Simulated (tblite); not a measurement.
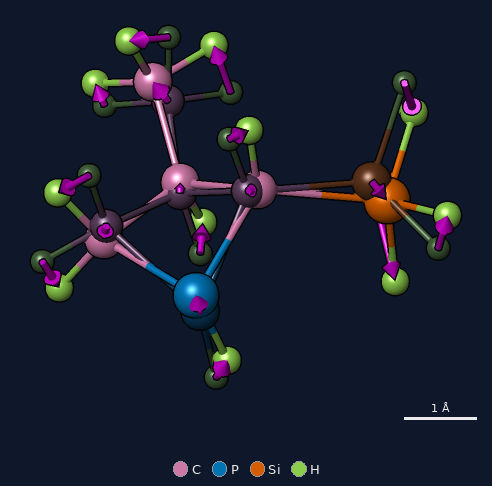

This is a relaxation of C4H11PSi. The starting structure is drawn faded, the final one solid; purple arrows show the displacements, at their true length. The two geometries are superimposed by the best rigid fit.

Style: ball-and-stick. Shown at a tilt.

Method: tblite 0.8.0, GFN2-xTB geometry optimisation, gas phase. 

Question: Atoms of which element are displaced furthest, and by how much?

Answer: Hydrogen: up to 1.46 Å, against 0.43 Å for carbon.

Question: Describe the change and its energy.

Answer: The energy falls by 162.5 kJ/mol in 129 geometry steps. The largest move after the best rigid fit is that of an H atom, 1.46 Å. Largest moves by element: H 1.46 Å, C 0.43 Å, P 0.37 Å, Si 0.36 Å. Some distances before and after: C–Si 1.838 → 1.898 Å, C–P 1.840 → 1.881 Å, C–C 1.477 → 1.518 Å, C–C 1.496 → 1.536 Å. Among the angles between lasting bonds that change: C–P–H 113.1° → 94.5°, C–P–H 107.0° → 94.1°, C–C–C 84.9° → 96.1°. Among other motions, torsion angles change about C–Si by about 40°, C–C by about 25°, C–C by about 25°.
